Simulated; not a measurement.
# MoW2 in the C11b ordering: electron–phonon coupling and resistivity, part 2 of 5

Each step names its level of theory.

So far. Step 2 (Relaxation): The largest force is now 0.0018 eV/Å and the largest stress component 0.016 GPa. Step 3 (Relaxing tightly for phonons): The largest force is now 1.4e-4 eV/Å and the largest stress component 0.0015 GPa, small enough for phonons. The relaxed cell has a = 3.178, c = 9.519 Å (conventional setting).

The structure was built from a prototype and need not be the compound's stable phase.

**4. Lattice stability: q 2×2×2, k 6×6×6**

Level of this step: DFT PBE, scalar-relativistic, plane waves, PAW.

Couplings are defined for a stable lattice alone, so phonons come first.

Contents of input.yaml:

```yaml
crystal:
  lattice:
    - [3.1777359903, 0.0, -1.6778e-06]
    - [0.0, 3.1777359903, -1.6778e-06]
    - [1.5888705081, 1.5888705081, 4.759554415]
  atoms:
    - { symbol: Mo, position: [0.0, 0.0, 0.0] }
    - { symbol: W, position: [0.6664693968, 0.6664693968, 0.6670612063] }
    - { symbol: W, position: [0.3335306032, 0.3335306032, 0.3329387937] }
kpoints:
  mp_grid: { grid: [6, 6, 6] }
hamiltonian:
  xc: pbe
scf:
  occupations: { method: methfessel_paxton, width: 0.2 }
output:
  eigenvalues: true
phonons:
  method: dfpt
  qmesh: [2, 2, 2]
  temperatures: { t_max: 1000, t_step: 50 }
  qpath:
    path:
      - [[0.0, 0.0, 0.0], [0.5, 0.5, 0.5], [0.5, 0.5, 0.75], [0.5, 0.0, 0.5], [0.0, 0.0, 0.0], [0.0, 0.0, 0.5], [0.44427979, 0.0, 0.7221399]]
      - [[0.55572021, 0.0, 0.2778601], [0.0, 0.0, 0.0]]
      - [[0.5, 0.5, 0.5], [0.55572021, 0.44427979, 0.5]]
      - [[0.44427979, 0.44427979, 0.94427979], [0.0, 0.0, 0.5]]
    npoints: 10
```

Launch:

```console
> dft run input.yaml --threads 4 --pin off --max-ram 8192MiB --backend cpu --events-out ev --progress --plain --runs-dir out
```

Numbers of over 12 decimals in the logs are rounded to 6 here.

Output:

```text
Warning: phonons: the dynamical matrix that this run interpolates holds no multipole term above the dipole-dipole one, and a site of this crystal is no centre of inversion, so its interpolated transverse optical and acoustic branches and sound speeds can stay off near Gamma, and the density of states and the thermodynamics with them. What a run solves at a wave vector of phonons.qpoints, Gamma apart, where the deck admits one, is free of this, and under fd what a larger phonons.supercell samples
[...]
Crystal: 3 atoms, lattice volume = 48.062 Å³
Basis set: ecut = 420 eV, 963 PW (Γ), exchange–correlation on 72×72×72 points (8 copies of the dense FFT grid, shifted against one another)
Bands: 26, of which v1, the nominal top of the filled ones, is band 21 counted from 1 (20 counted from 0)
Symmetry: 16 space group operations
k-points: 30 of 216
[...]
SCF iter   1: F=—  HF=-25725.690965 eV  |F-HF|=—  |Δ(HF+E_count)|=         —  Δρ=2.43e-3  dr2=4.69e-3  ethr=1.77e-3  ⟨swp⟩=4.9  Hψ=3153  notcnv=0
[...]
SCF iter   8: F=-25725.690876 eV  HF=-25725.690876 eV  |F-HF|=3.64e-12  |Δ(HF+E_count)|=    0.00e0  S|Δr|=    0.00e0  Δρ=6.41e-8  dr2=2.60e-12  ethr=1.00e-12  ⟨swp⟩=6.7  Hψ=3324  notcnv=0
SCF 1 converged in 8 iterations: F = -25725.690876 eV  dr2 = 2.60e-12
[...]
SCF iter   1: F=—  HF=-25725.690876 eV  |F-HF|=—  |Δ(HF+E_count)|=         —  Δρ=2.72e-7  dr2=4.26e-11  ethr=9.51e-9  ⟨swp⟩=3.9  Hψ=5538  notcnv=0
eigensolver tolerance schedule: the retry pair's looser diagonalisation over-reported the residual by 93893.87 of it (diagonalisation noise at 0.40 of the residual, at the tolerance the schedule requests for it); recorded, not acted on — ethr = c·dr2/N_el stays at c = 1.0e-1
[...]
SCF iter   2: F=—  HF=-25725.690876 eV  |F-HF|=—  |Δ(HF+E_count)|=   5.06e-9  S|Δr|=    0.00e0  Δρ=2.00e-7  dr2=2.05e-11  ethr=1.00e-12  ⟨swp⟩=3.0  Hψ=1649  notcnv=0
SCF iter   3: F=-25725.690876 eV  HF=-25725.690876 eV  |F-HF|=3.64e-12  |Δ(HF+E_count)|=  3.64e-12  S|Δr|=    0.00e0  Δρ=1.11e-7  dr2=6.01e-12  ethr=1.00e-12  ⟨swp⟩=2.6  Hψ=1684  notcnv=0
SCF 2 converged in 3 iterations: F = -25725.690876 eV  dr2 = 6.01e-12
phonons: the bands overlap, so this run is a metal and interpolates without the dipole-dipole term. If the crystal is really an insulator or semiconductor, its LO-TO splitting is missing
NSCF: frozen V_eff on 30 k-points
[...]
DFPT response loops at q = (0, 0, 0) (fractional): preconditioner auto → Kerker (q_TF=auto, 2.668 Å⁻¹) (partly filled bands, converged f_vac=0.000); β = 1.00, the filter's whole step (`scf.mixing.beta` (0.50) is not read by the response loops under this deck's `scf.mixing.preconditioner`; to damp them name `kerker` or `kerker_dos`, under which they read `scf.mixing.beta`, and type it under 1.00, their step now; both keys bind the ground state too); Broyden in place of MSR1
[...]
SCF converged after 8 iterations
Stability not checked: this state was not tested for a lower state beside it, because cold or Methfessel-Paxton smearing, or corrected tetrahedra, fill the levels in a way that the test cannot read (fill_not_monotonic; see scf.lower_state_search)
Free energy (F): -25725.690876 eV
[...]
Internal energy: -25725.687733 eV  (E = F + TS)
E sigma→0 (E₀):  -25725.690090 eV
Entropy (-TS):   -0.003142 eV (-1.047 meV/atom)
Fermi energy:    21.735816 eV
[...]
--- Band table (eV; the first three rows and the last of 30) ---
  k-point 0: bands = [... 17 lower, 20.4638, 20.4811, 20.4811, 22.3900, 22.3900, 22.7554, 22.7554, 23.7187, ... 1 higher]
  k-point 1: bands = [... 17 lower, 20.4554, 20.4554, 20.5925, 21.5528, 21.5528, 23.3484, 23.3871, 23.8491, ... 1 higher]
  k-point 2: bands = [... 17 lower, 20.4303, 20.4303, 20.9035, 20.9035, 20.9706, 22.3164, 22.4346, 24.1936, ... 1 higher]
  k-point 29: bands = [... 17 lower, 18.8124, 19.2327, 21.1112, 22.1502, 23.6601, 24.0206, 24.0396, 24.7826, ... 1 higher]
--- Phonons (Γ-DFPT): 4 representative perturbations + reference (Σ response iterations 12) ---
  ASR residual: 2.642e-5 → 0.000e0 eV/Å²; symmetrization residual: 1.001e-5 eV/Å²
  ASR residual per site (eV/Å²): 2.64e-5 3.38e-6 3.38e-6
  Γ frequencies (cm⁻¹): 0.00 0.00 0.00 137.28 137.28 169.41 169.41 203.38 246.61
--- Phonons (arbitrary-q DFPT): 4 irreducible q on the 2×2×2 mesh ---
  q = [0.0000, 0.0000, 0.0000] (star 1, of the zone-centre solve; hermiticity 1.10e-6, symmetrization 1.50e-7): -0.00 0.00 0.00 137.28 137.28 169.41 169.41 203.38 246.61
  q = [0.0000, 0.0000, -0.5000] (star 1, 4 solved perturbations in 272 linear systems a pass and spin channel, the states on 112 of 216 k-point pairs; hermiticity 7.37e-6, symmetrization 1.74e-5): 89.66 89.66 105.26 105.26 140.39 154.52 170.96 170.96 201.60
[...]
sum rule: each row above includes the acoustic sum rule's correction from the zone centre's row sums; it moved no ω² by more than (0.27 cm⁻¹)²
  mesh force constants: q→R imaginary residual 2.14e-17; ASR residual 2.642e-5 → 0.000e0 eV/Å²; symmetrization residual 2.487e-14 eV/Å²
  interpolated dispersion: 94 rows × 9 modes
  density of states and harmonic sums: on the 20×20×14 q-mesh, interpolated from the force constants of a 2×2×2 supercell (no non-analytic term)
  largest difference from the sums on the solved wave vectors: F 6.60e-2 eV, S 9.83e-5 and C_V 3.23e-5 eV/K
  zero-point energy: 0.093717 eV/cell   skipped modes (ω ≤ 0): 3   left out of the sums: 5.95e-5 of the cell's modes: C_V's classical limit lies that fraction below 3 k_B per atom; for a crystal, a wire or a layer, F and S can be off by more, and a phonons.interpolated_qmesh denser along its periods is the remedy for the sampling
```

Elapsed: 35 s, on 4 threads of Intel Xeon Platinum 8375C at 2.90GHz (Ice Lake), shared host; peak memory 0.82 GiB; 2.2 min of CPU time.

This step gave:

```
zero point energy                                                              : 0.09372 eV/cell
share of imaginary modes in the plain interpolation between solved wavevectors : 0
highest frequency, solved or plainly interpolated                              : 262.0 cm⁻¹
Debye temperature (second moment)                                              : 324 K
```

Solved on the 2×2×2 mesh alone; all other wavevectors are interpolated. Phonon branches along the path, in cm⁻¹:

```csv
point,branch 1,branch 2,branch 3,branch 4,branch 5,branch 6,branch 7,branch 8,branch 9
Γ,0,0,0,137,137,169,169,203,247
X,139,153,154,171,183,188,225,244,255
P,147,154,154,162,185,185,226,250,250
N,100,129,131,144,166,170,193,237,262
Γ,0,0,0,137,137,169,169,203,247
M,90,90,105,105,140,154,171,171,202
S,100,123,128,145,166,171,196,235,257
jump to S0,100,123,128,145,166,171,196,235,257
Γ,0,0,0,137,137,169,169,203,247
jump to X,139,153,154,171,183,188,225,244,255
R,139,152,154,170,182,184,225,243,253
jump to G,139,152,154,170,182,184,225,243,253
M,90,90,105,105,140,154,171,171,202
```

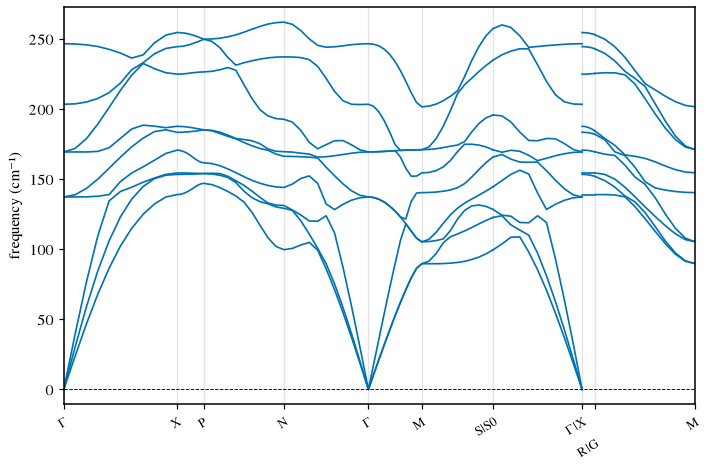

Phonon branches along the path.

Lowest modes at the softest wavevector of the mesh. Modes at q = (0.000, 0.000, 0.500), with each element's share of the kinetic energy:

```
mode  frequency (cm⁻¹)  Mo %  W %
   1              89.7     0  100
   2              89.7     0  100
   3             105.3    33   67
   4             105.3    33   67
   5             140.4     7   93
   6             154.5     0  100
```

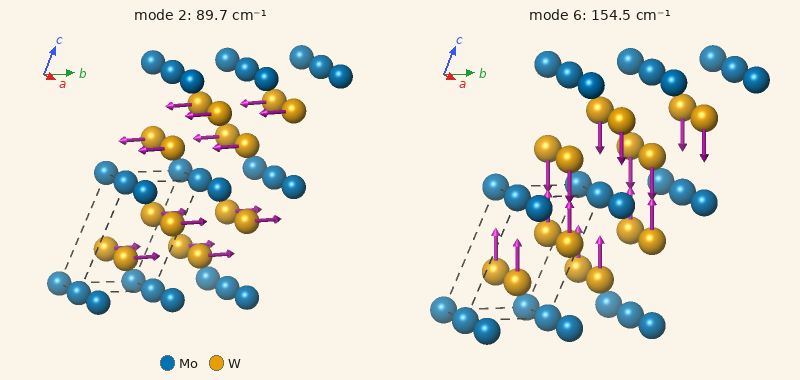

Displacement patterns of modes 2 and 6 at q = (0.000, 0.000, 0.500); arrows are exaggerated. 2×2×2 cells are drawn. The axes are those of the cell as run, not the conventional ones. Some periodic images of atoms are drawn too.

Among the solved wavevectors the lowest mode, translations apart, is 89.7 cm⁻¹, so these are real on this k mesh.

**5. Coupling and resistivity: q 2×2×2, k 6×6×6, scattering 8×8×8**

The cheapest meshes give a first estimate and the cost of a run.

input.yaml: that of step 4 with these lines changed.

```diff
@@ -28 +28,5 @@
     npoints: 10
+  electrical_resistivity:
+    mesh: [8, 8, 8]
+    temperatures: [20.0, 50.0, 77.0, 100.0, 150.0, 200.0, 300.0, 400.0, 600.0, 800.0]
+  electron_occupations: "off"
```

Output:

```text
[...]
Crystal: 3 atoms, lattice volume = 48.062 Å³
Basis set: ecut = 420 eV, 963 PW (Γ), exchange–correlation on 72×72×72 points (8 copies of the dense FFT grid, shifted against one another)
Bands: 26, of which v1, the nominal top of the filled ones, is band 21 counted from 1 (20 counted from 0)
Symmetry: 16 space group operations
k-points: 30 of 216
[...]
SCF iter   1: F=—  HF=-25725.690965 eV  |F-HF|=—  |Δ(HF+E_count)|=         —  Δρ=2.43e-3  dr2=4.69e-3  ethr=1.77e-3  ⟨swp⟩=4.9  Hψ=3153  notcnv=0
[...]
SCF iter   8: F=-25725.690876 eV  HF=-25725.690876 eV  |F-HF|=3.64e-12  |Δ(HF+E_count)|=    0.00e0  S|Δr|=    0.00e0  Δρ=6.41e-8  dr2=2.60e-12  ethr=1.00e-12  ⟨swp⟩=6.7  Hψ=3324  notcnv=0
SCF 1 converged in 8 iterations: F = -25725.690876 eV  dr2 = 2.60e-12
[...]
SCF iter   3: F=-25725.690876 eV  HF=-25725.690876 eV  |F-HF|=3.64e-12  |Δ(HF+E_count)|=  3.64e-12  S|Δr|=    0.00e0  Δρ=1.11e-7  dr2=6.01e-12  ethr=1.00e-12  ⟨swp⟩=2.6  Hψ=1684  notcnv=0
SCF 2 converged in 3 iterations: F = -25725.690876 eV  dr2 = 6.01e-12
[...]
SCF iter   1: F=—  HF=-25725.690965 eV  |F-HF|=—  |Δ(HF+E_count)|=         —  Δρ=2.43e-3  dr2=4.69e-3  ethr=1.77e-3  ⟨swp⟩=4.9  Hψ=3153  notcnv=0
[...]
SCF iter   8: F=-25725.690876 eV  HF=-25725.690876 eV  |F-HF|=3.64e-12  |Δ(HF+E_count)|=    0.00e0  S|Δr|=    0.00e0  Δρ=6.40e-8  dr2=2.62e-12  ethr=1.00e-12  ⟨swp⟩=3.0  Hψ=1721  notcnv=0
SCF 3 converged in 8 iterations: F = -25725.690876 eV  dr2 = 2.62e-12
[...]
SCF converged after 8 iterations
[...]
Free energy (F): -25725.690876 eV
[...]
Internal energy: -25725.687733 eV  (E = F + TS)
E sigma→0 (E₀):  -25725.690090 eV
Entropy (-TS):   -0.003142 eV (-1.047 meV/atom)
Fermi energy:    21.735816 eV
[...]
--- Band table (eV; the first three rows and the last of 30) ---
  k-point 0: bands = [... 17 lower, 20.4638, 20.4811, 20.4811, 22.3900, 22.3900, 22.7554, 22.7554, 23.7187, ... 1 higher]
  k-point 1: bands = [... 17 lower, 20.4554, 20.4554, 20.5925, 21.5528, 21.5528, 23.3484, 23.3871, 23.8491, ... 1 higher]
  k-point 2: bands = [... 17 lower, 20.4303, 20.4303, 20.9035, 20.9035, 20.9706, 22.3164, 22.4346, 24.1936, ... 1 higher]
  k-point 29: bands = [... 17 lower, 18.8124, 19.2327, 21.1112, 22.1502, 23.6601, 24.0206, 24.0396, 24.7826, ... 1 higher]
[...]
ASR residual: 6.731e-5 → 0.000e0 eV/Å²; symmetrization residual: 3.076e-7 eV/Å²
  ASR residual per site (eV/Å²): 6.73e-5 7.79e-6 7.79e-6
  Γ frequencies (cm⁻¹): 0.00 0.00 0.00 137.28 137.28 169.41 169.41 203.38 246.61
--- Phonons (arbitrary-q DFPT): 4 irreducible q on the 2×2×2 mesh ---
[...]
interpolated dispersion: 94 rows × 9 modes
[...]
--- Electrical resistivity: potentials and phonons of a 2×2×2 supercell ---
  scattering by harmonic phonons alone, with no dipole-dipole term; scattering by other electrons, impurities, surfaces and spin disorder is left out, and so is spin–orbit coupling
  the resistivity is that of a variational response, whose dependence on the energy is improved iteratively
  at the Fermi level of each mesh (of a tensor a third of its trace):
           mesh   spin    states/(eV spin)  plasma energy (eV)         λ      λ_tr    ħω_log (meV)
          8×8×8                     0.8204              7.3286    0.4085    0.3920          19.440
          4×4×4                     0.7058              5.6977    0.3612    0.3712          19.539
  resistivity on the deck's mesh, µΩ·cm:
     T (K)       trace/3  mesh converged            xx            yy            zz    lowest order   relaxation time
     20.00     2.2273e-3              no     2.1887e-3     2.1887e-3     2.3045e-3       4.5497e-3         2.8858e-3
     50.00     2.3812e-1              no     2.4119e-1     2.4119e-1     2.3198e-1       3.5335e-1         2.5794e-1
     77.00     9.1826e-1              no     9.3335e-1     9.3335e-1     8.8807e-1        1.1349e0         9.8229e-1
    100.00      1.6677e0              no      1.6982e0      1.6982e0      1.6066e0        1.9178e0          1.7731e0
    150.00      3.3442e0              no      3.4137e0      3.4137e0      3.2050e0        3.6354e0          3.5314e0
    200.00      4.9251e0              no      5.0338e0      5.0338e0      4.7076e0        5.2738e0          5.1853e0
    300.00      7.8323e0              no      8.0141e0      8.0141e0      7.4688e0        8.3673e0          8.2268e0
    400.00      1.0557e1              no      1.0805e1      1.0805e1      1.0060e1        1.1346e1          1.1078e1
    600.00      1.5755e1              no      1.6122e1      1.6122e1      1.5023e1        1.7201e1          1.6519e1
    800.00      2.0738e1              no      2.1200e1      2.1200e1      1.9813e1        2.2996e1          2.1734e1
  mean free path at 20 K (of a tensor a third of its trace): 48064 nm by what each carries, 35196 by the Fermi surface alone
[...]
the resistivity times a path that all electrons share, by the Fermi surface of the deck's mesh alone (a third of the trace): 7.826e-16 Ω·m²
  not converged in the mesh (λ; λ_tr; the resistivity at 20 K by 27.20 %; the resistivity at 50 K by 77.49 %; the resistivity at 77 K by 82.28 %; the resistivity at 100 K by 83.62 %; the resistivity at 150 K by 86.20 %; the resistivity at 200 K by 89.40 %; the resistivity at 300 K by 95.87 %; the resistivity at 400 K by 101.35 %; the resistivity at 600 K by 106.98 %; the resistivity at 800 K by 110.16 %): between nei [...]
  vibrations of 8 cells: unjudged by the run; compare a larger repeat
  the changes of the potential over all sites missed a rigid shift's by 0.00 % (the site terms' by 0.05 %)
  between the force constants' wavevectors the phonons are obtained by Fourier interpolation alone: phonons.electron_occupations is off
```

The job ended after 79 s (4 threads; peak memory 0.91 GiB).

This step gave:

```
resistivity at 300 K                 : 7.832 μΩ cm, mean of the axes
coupling constant λ                  : 0.4085
density of states at the Fermi level : 0.8204 states/eV a spin and cell
log mean phonon energy ħω_log        : 19.44 meV
transport coupling constant λ_tr     : 0.3864, 0.3864, 0.4032 (xx, yy, zz)
Drude plasma energy                  : 7.228, 7.228, 7.526 eV (xx, yy, zz)
resistivity times mean free path     : 8.061, 8.061, 7.357 × 10⁻¹⁶ Ω m² (xx, yy, zz)
second-moment phonon energy ħω₂      : 20.86 meV, from the broadened α²F curve
```

Phonon-limited, linearised Boltzmann equation on a 8x8x8 mesh. Table of resistivity by temperature; values in μΩ cm:

```
temperature (K)  along x  along z
             20  0.00219  0.00231
             50    0.241    0.232
             77    0.933    0.888
            100     1.70     1.61
            150     3.41     3.21
            200     5.03     4.71
            300     8.01     7.47
            400     10.8     10.1
            600     16.1     15.0
            800     21.2     19.8
```

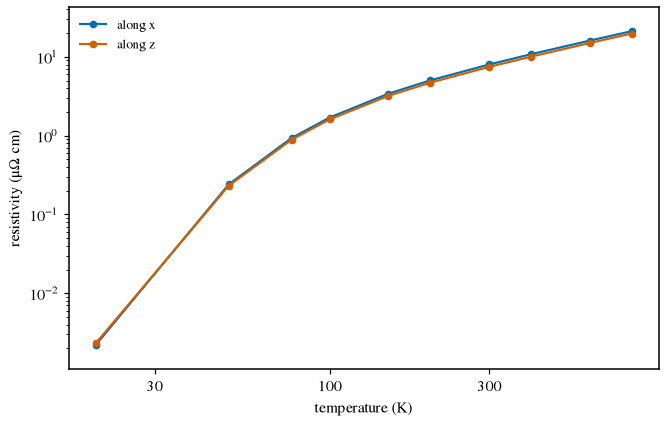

Resistivity, plotted against temperature.

By its own test the run is not converged in the mesh. λ = 0.408 and 7.83 μΩ cm at 300 K. The run's own test puts 96 % between its two finest meshes on the component of the resistivity at 300 K that moves most, so it is not converged. By the run's own test λ moves by 12 % between its two finest scattering meshes.

[end of part 2 of 5]

[Logs are printed without paths, hosts, clocks, repeated set-up lines and the standing remarks that a program may print on its own settings, such as how far it seeks lower states.]

[Hosts, paths, dates, database ids (printed as entryN), source tags and the programs' standing remarks are cut or masked in the printed files.]
